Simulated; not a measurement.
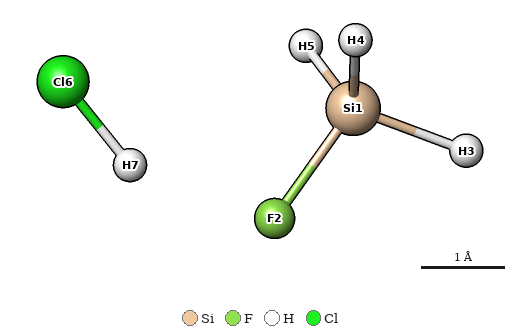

Fig. 1: The input geometry (ball-and-stick view, seen at a tilt; atoms are numbered from 1 in the order of the input). Bond lengths as drawn: Cl–H 1.31 Å, F–Si 1.66 Å and H–Si 1.50 Å.

## Nudged elastic band, with input and output: SiH4ClF

The run: nudged elastic band of SiH4ClF. Method and program: RKS PBE-D4/def2-SVP.

One setting was made poor on purpose. It belongs to a series of runs on one base structure; here: band between the two ends. Figures and captions count atoms from 1; the log counts them from 0 in places.

**Output**
```
Engine: dft, aarch64-unknown-linux-gnu
Functional definition: PBE
  parameter kappa = 0.804
  parameter beta = 0.06672455060314922
  exchange = pbe_x(kappa = kappa, mu = beta*pi^2/3)
  correlation = pbe_c(beta = beta)
771 factors; their error is unknown
mean field evaluation 1: about -23161.4027 eV, gradient 2.9e1 eV
mean field evaluation 2: about -23158.4638 eV, gradient 5.4e1 eV
mean field evaluation 4: about -23162.8726 eV, gradient 1.4e0 eV
mean field evaluation 8: about -23162.8219 eV, gradient 2.5e-2 eV
mean field -23162.82186476 eV, -851.2180032052 hartree, gradient 2.0e-5 eV, S^2 0.000000; 0 other end points of the search recorded, 0 dependent functions left out
the calculation of the forces begins
reference -23162.82189513 eV, -851.2180043216 hartree; 22, 22 occupied and 48, 48 virtual orbitals, 771 factors
771 factors; their error is unknown
mean field evaluation 16: about -23158.1903 eV, gradient 5.4e1 eV
mean field -23162.44418443 eV, -851.2041237094 hartree, gradient 1.7e-5 eV, S^2 0.000000; 0 other end points of the search recorded, 0 dependent functions left out
[... from here on the field's lines of each further geometry are left out, up to the last ...]
NEB iter   1: max|band force component| = 5.004e0 eV/Å  barrier→ = 2.1152 eV  barrier← = 1.7445 eV  Δτ_max = 0.2000 Å  (161 SCF iters)
NEB iter   2: max|band force component| = 1.817e0 eV/Å  barrier→ = 1.2672 eV  barrier← = 0.8966 eV  Δτ_max = 0.2000 Å  (136 SCF iters)
NEB iter   3: max|band force component| = 8.609e-1 eV/Å  barrier→ = 1.1270 eV  barrier← = 0.7564 eV  Δτ_max = 0.1538 Å  (132 SCF iters)
NEB iter   4: max|band force component| = 7.252e-1 eV/Å  barrier→ = 1.2770 eV  barrier← = 0.9064 eV  Δτ_max = 0.0514 Å  (131 SCF iters)
NEB iter   5: max|band force component| = 5.802e-1 eV/Å  barrier→ = 1.2298 eV  barrier← = 0.8592 eV  Δτ_max = 0.0852 Å  (132 SCF iters)
the calculation of the forces begins
reference -23162.28886982 eV, -851.1984160025 hartree; 22, 22 occupied and 48, 48 virtual orbitals, 771 factors
771 factors; their error is unknown
mean field evaluation 352: about -23161.6107 eV, gradient 1.4e-1 eV
mean field -23161.61071605 eV, -851.1734943114 hartree, gradient 8.8e-6 eV, S^2 0.000000; 1 other end points of the search recorded, 0 dependent functions left out
the calculation of the forces begins
reference -23161.61074453 eV, -851.1734953578 hartree; 22, 22 occupied and 48, 48 virtual orbitals, 771 factors
NEB iter   6: max|band force component| = 3.750e-1 eV/Å  barrier→ = 1.1937 eV  barrier← = 0.8230 eV  CI = image 3  Δτ_max = 0.0000 Å  (255 SCF iters)
```

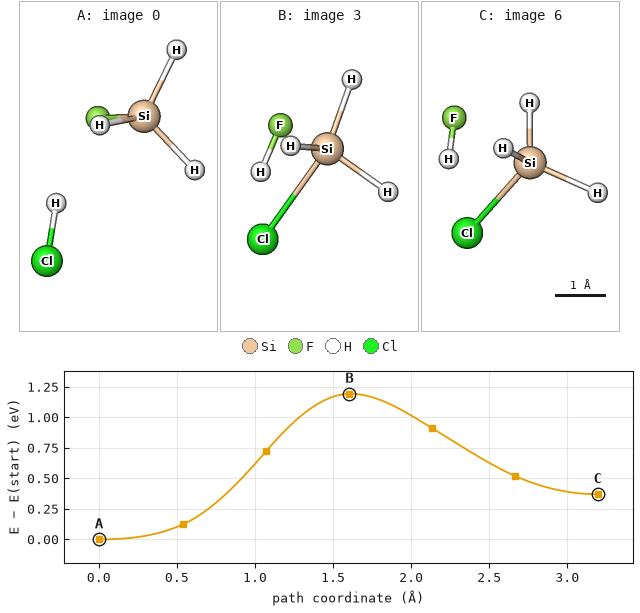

Fig. 2: Images of the last band (counted from 0; ball-and-stick, seen at a tilt) above the energy along the path; the line is a cubic interpolation that uses the forces. The highest image is number 3, 1.194 eV above the start and 0.823 eV above the end (the climbing image); the end lies 0.371 eV above the start. The path is 3.19 Å long. The band converged in 6 iterations.

```
Total energy: -23161.72774711 eV, -851.1777951233 hartree
Atom 0 at    -0.235390    -0.000036    -0.100831 Å, force    -0.044866    -0.000137    -0.383319 eV/Å
Atom 1 at     0.013468     0.000381     1.939494 Å, force     0.344288     0.000273     0.027192 eV/Å
Atom 2 at     1.266759    -0.000268     0.025371 Å, force     0.005739    -0.000066    -0.034147 eV/Å
Atom 3 at    -0.579039     1.274313    -0.825908 Å, force     0.111665    -0.104488     0.036860 eV/Å
Atom 4 at    -0.579099    -1.273961    -0.826665 Å, force     0.111624     0.104593     0.036754 eV/Å
Atom 5 at    -2.349465    -0.000558     0.913676 Å, force    -0.201179    -0.000171     0.019749 eV/Å
Atom 6 at    -1.008434     0.000129     1.971464 Å, force    -0.327272    -0.000006     0.296911 eV/Å
Dipole moment:     0.150600     0.000091    -0.001265 e Å
this run last wrote the band of iteration 6 to [file]
```

**The last band as extended XYZ (Å, eV, eV/Å)**
```
7
Properties=species:S:1:pos:R:3:forces:R:3 image=0 energy=-23162.92138
Si    0.2539    0.0001   -0.1211    0.0129   0.0000  -0.0055
F     0.1062    0.0000    1.5325   -0.0026   0.0000  -0.0010
H     1.7231    0.0002   -0.4187    0.0010  -0.0001   0.0020
H    -0.3934    1.2406   -0.6531   -0.0048   0.0028   0.0027
H    -0.3932   -1.2406   -0.6531   -0.0047  -0.0028   0.0025
Cl   -3.0007    0.0001    1.4900    0.0095  -0.0001   0.0068
H    -1.7670   -0.0004    1.9200   -0.0114   0.0002  -0.0075
7
Properties=species:S:1:pos:R:3:forces:R:3 image=1 energy=-23162.79869
Si    0.1218    0.0001   -0.0666    0.2063   0.0000  -0.0034
F     0.1054    0.0001    1.6131    0.0416  -0.0001  -0.1348
H     1.5909    0.0000   -0.2999    0.2080   0.0001  -0.2401
H    -0.5139    1.2365   -0.6245    0.0510   0.0004   0.1180
H    -0.5140   -1.2363   -0.6246    0.0510  -0.0004   0.1182
Cl   -2.7115   -0.0004    1.2338   -0.2773   0.0001   0.1721
H    -1.5500    0.0000    1.8654   -0.2806  -0.0001  -0.0300
7
Properties=species:S:1:pos:R:3:forces:R:3 image=2 energy=-23162.19752
Si   -0.0582    0.0000   -0.0411    0.4765   0.0001   0.0640
F     0.0706    0.0003    1.7293    0.0375  -0.0003  -0.6227
H     1.4194   -0.0002   -0.0986    0.4999   0.0002  -0.3999
H    -0.5649    1.2443   -0.7264    0.0822  -0.0903   0.3376
H    -0.5650   -1.2440   -0.7269    0.0822   0.0904   0.3381
Cl   -2.4675   -0.0005    1.0835   -0.4187   0.0002   0.5479
H    -1.3057    0.0000    1.8768   -0.7596  -0.0003  -0.2650
7
Properties=species:S:1:pos:R:3:forces:R:3 image=3 energy=-23161.72772
Si   -0.2354    0.0000   -0.1008   -0.0449  -0.0001  -0.3833
F     0.0135    0.0004    1.9395    0.3443   0.0003   0.0272
H     1.2668   -0.0003    0.0254    0.0057  -0.0001  -0.0341
H    -0.5790    1.2743   -0.8259    0.1117  -0.1045   0.0369
H    -0.5791   -1.2740   -0.8267    0.1116   0.1046   0.0368
Cl   -2.3495   -0.0006    0.9137   -0.2012  -0.0002   0.0197
H    -1.0084    0.0001    1.9715   -0.3273   0.0000   0.2969
7
Properties=species:S:1:pos:R:3:forces:R:3 image=4 energy=-23162.00960
Si   -0.3305   -0.0001   -0.2503   -0.0608  -0.0001  -0.2939
F     0.0212    0.0004    2.2376    0.0027   0.0004   0.4191
H     1.1214   -0.0003    0.1658   -0.3177  -0.0003   0.1402
H    -0.5392    1.2735   -1.0026    0.0280  -0.0140  -0.2293
H    -0.5392   -1.2731   -1.0036    0.0279   0.0141  -0.2298
Cl   -2.2651   -0.0006    0.7905    0.1044  -0.0003  -0.0994
H    -0.9398    0.0001    2.1592    0.2155   0.0002   0.2931
7
Properties=species:S:1:pos:R:3:forces:R:3 image=5 energy=-23162.40052
Si   -0.3783   -0.0001   -0.3996   -0.0763   0.0000  -0.1770
F     0.0329    0.0005    2.5429    0.0349   0.0003   0.3162
H     0.9309   -0.0004    0.3241   -0.2238  -0.0002   0.1296
H    -0.4933    1.2602   -1.1936    0.0259  -0.0254  -0.1952
H    -0.4934   -1.2597   -1.1946    0.0259   0.0256  -0.1955
Cl   -2.1895   -0.0005    0.7261    0.0919  -0.0002  -0.0353
H    -0.8806    0.0001    2.2914    0.1214   0.0001   0.1572
7
Properties=species:S:1:pos:R:3:forces:R:3 image=6 energy=-23162.55077
Si   -0.4113   -0.0001   -0.5308    0.0009   0.0000  -0.0014
F     0.0324    0.0006    2.8811    0.0008   0.0000   0.0008
H     0.7585   -0.0004    0.3975    0.0003   0.0000  -0.0001
H    -0.4476    1.2310   -1.3843   -0.0003  -0.0001   0.0006
H    -0.4476   -1.2306   -1.3851   -0.0004   0.0001   0.0005
Cl   -2.1493   -0.0004    0.6644   -0.0008  -0.0001  -0.0003
H    -0.8063   -0.0001    2.4538   -0.0006   0.0001  -0.0001
```

This output came from the following input.

**Input**
```yaml
crystal:
  periodic: [false, false, false]
  atoms:
    - { symbol: Si, position_ang: [0.253856, 6.7e-05, -0.121125] }
    - { symbol: F, position_ang: [0.106203, -2.9e-05, 1.532457] }
    - { symbol: H, position_ang: [1.72308, 0.000224, -0.418675] }
    - { symbol: H, position_ang: [-0.393431, 1.240648, -0.653066] }
    - { symbol: H, position_ang: [-0.39323, -1.240618, -0.65307] }
    - { symbol: Cl, position_ang: [-3.000659, 6.3e-05, 1.490048] }
    - { symbol: H, position_ang: [-1.767018, -0.000355, 1.920032] }
basis:
  gaussian: { orbitals: def2-SVP }
hamiltonian:
  xc: pbe
  dispersion: d4
neb:
  order_check: false
  images: 5
  f_tol: 0.5
  max_iterations: 60
  final_atoms:
    - { symbol: Si, position_ang: [-0.41132041, -7.898e-05, -0.53078235] }
    - { symbol: F, position_ang: [0.03244724, 0.00062681, 2.88111723] }
    - { symbol: H, position_ang: [0.75851656, -0.000438, 0.39749298] }
    - { symbol: H, position_ang: [-0.44758792, 1.23096665, -1.38430265] }
    - { symbol: H, position_ang: [-0.44762981, -1.23056434, -1.38510975] }
    - { symbol: Cl, position_ang: [-2.14932334, -0.00043744, 0.66442792] }
    - { symbol: H, position_ang: [-0.80630133, -7.47e-05, 2.45375761] }
  initial_path:
    images:
      - { positions_ang: [[0.253856, 6.7e-05, -0.121125], [0.106203, -2.9e-05, 1.532457], [1.72308, 0.000224, -0.418675], [-0.393431, 1.240648, -0.653066], [-0.39323, -1.240618, -0.65307], [-3.000659, 6.3e-05, 1.490048], [-1.767018, -0.000355, 1.920032]] }
      - { positions_ang: [[0.17310867, 6.065e-05, -0.07629215], [0.05743847, -4.317e-05, 1.67253281], [1.61568102, 0.00019447, -0.42443649], [-0.48326576, 1.22424839, -0.59901406], [-0.48309729, -1.22419561, -0.59906474], [-2.7717685, 1.014e-05, 1.23264607], [-1.57929562, -0.00027488, 1.89022956]] }
      - { positions_ang: [[0.09236134, 5.431e-05, -0.03145929], [0.00867395, -5.734e-05, 1.81260861], [1.50828204, 0.00016495, -0.43019797], [-0.57310052, 1.20784878, -0.54496213], [-0.57296457, -1.20777322, -0.54505948], [-2.54287799, -4.271e-05, 0.97524414], [-1.39157324, -0.00019476, 1.86042713]] }
      - { positions_ang: [[0.01161401, 4.796e-05, 0.01337356], [-0.04009058, -7.151e-05, 1.95268442], [1.40088307, 0.00013542, -0.43595946], [-0.66293529, 1.19144917, -0.49091019], [-0.66283186, -1.19135083, -0.49105423], [-2.31398749, -9.557e-05, 0.71784221], [-1.20385086, -0.00011465, 1.83062469]] }
      - { positions_ang: [[-0.12936413, 5.65e-06, -0.16801174], [-0.01591131, 0.00016126, 2.26216202], [1.1867609, -5.572e-05, -0.15814198], [-0.59115283, 1.20462166, -0.78870768], [-0.59109784, -1.204422, -0.78907273], [-2.25909944, -0.00020953, 0.70003745], [-1.07133435, -0.00010133, 2.03833567]] }
      - { positions_ang: [[-0.27034227, -3.667e-05, -0.34939704], [0.00826797, 0.00039404, 2.57163963], [0.97263873, -0.00024686, 0.1196755], [-0.51937038, 1.21779415, -1.08650517], [-0.51936382, -1.21749317, -1.08709124], [-2.20421139, -0.00032348, 0.68223268], [-0.93881784, -8.801e-05, 2.24604664]] }
      - { positions_ang: [[-0.41132041, -7.898e-05, -0.53078235], [0.03244724, 0.00062681, 2.88111723], [0.75851656, -0.000438, 0.39749298], [-0.44758792, 1.23096665, -1.38430265], [-0.44762981, -1.23056434, -1.38510975], [-2.14932334, -0.00043744, 0.66442792], [-0.80630133, -7.47e-05, 2.45375761]] }
```

Launched with:
```bash
dft run input.yaml --threads 2 --pin off --max-ram 3072MiB --backend cpu --events-out ev --progress --plain --runs-dir out
```

**Results in brief**

| quantity | value |
| --- | --- |
| outcome | converged |
| highest image above the start | 1.194 eV |
| highest image above the end | 0.823 eV |
| hardware | 2 threads of Arm Neoverse V1, 24 GiB of memory available, shared host |
| wall time | 28 s (CPU time 54 s) |
| peak memory | 0.13 GiB |

A deliberately poor setting: loose force. Whether the highest image is a saddle point, and of what order, was not checked.
